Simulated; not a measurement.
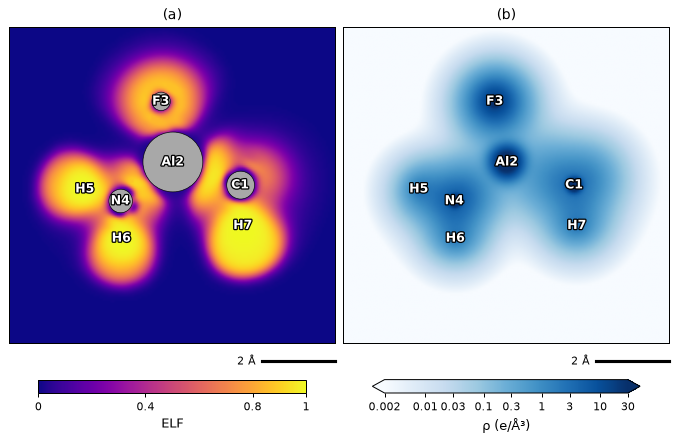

CH₅AlFN (SMILES [CH3][Al]([NH2])[F]). (a) ELF; (b) total electron density on the plane of atoms H5, N4 and H6. Grey discs cover the atomic cores in the ELF map.

Geometry: PBE0-D3(BJ)/def2-SVP.

Theory: isolated molecule in a Gaussian basis; Kohn-Sham density functional theory, functional PBE0.

```yaml
atoms:
  - { symbol: C, position_ang: [1.1616, 0.7155, -0.9367] }
  - { symbol: Al, position_ang: [0.5054, 0.5226, 0.8776] }
  - { symbol: F, position_ang: [0.1617, 1.8815, 1.7882] }
  - { symbol: N, position_ang: [0.2296, -1.0263, 1.6775] }
  - { symbol: H, position_ang: [-0.1148, -1.1348, 2.6249] }
  - { symbol: H, position_ang: [0.3882, -1.9358, 1.2599] }
  - { symbol: H, position_ang: [1.3494, -0.2549, -1.4221] }
  - { symbol: H, position_ang: [0.4395, 1.2696, -1.5586] }
  - { symbol: H, position_ang: [2.1022, 1.2899, -0.9553] }
```

### Interpret the plot.

The plane passes through C, Al, F, N and H nuclei.
Al–F (1.67 Å): ρ is about 0.87 e/Å³ halfway; the ELF peaks at about 0.85 in the valence shell of F, 0.6 Å from its nucleus, and is about 0.40 at the midpoint.
Al–N (1.76 Å): ρ is about 0.87 e/Å³ halfway; the ELF peaks at about 0.90 in the valence shell of N, 0.7 Å from its nucleus, and is about 0.65 at the midpoint.
C–Al (1.94 Å): ρ at the midpoint is about 0.74 e/Å³; the ELF peaks at about 0.95 between the atoms: a shared but strongly polarised pair.
N–H (1.01 Å): ρ at the midpoint is about 2.8 e/Å³; the ELF climbs to about 1 towards the hydrogen, as it does in any bond to H; an ordinary covalent bond to hydrogen.
C–H (1.10 Å): the density is about 1.9 e/Å³ at the midpoint; the ELF climbs to about 1 towards the hydrogen (a covalent bond by its length).
The ELF also peaks beside F3, away from the bonds: lone-pair regions.

The run behind this (9 atoms in its input) needed 16 s (wall time) on 2 threads of AMD EPYC (Zen 3). Command: `dft run input.yaml --threads 2 --pin off --max-ram 4350MiB --events-out events.jsonl --progress --plain --runs-dir runs`. The host was shared, so the time is rough. The program was a development build.
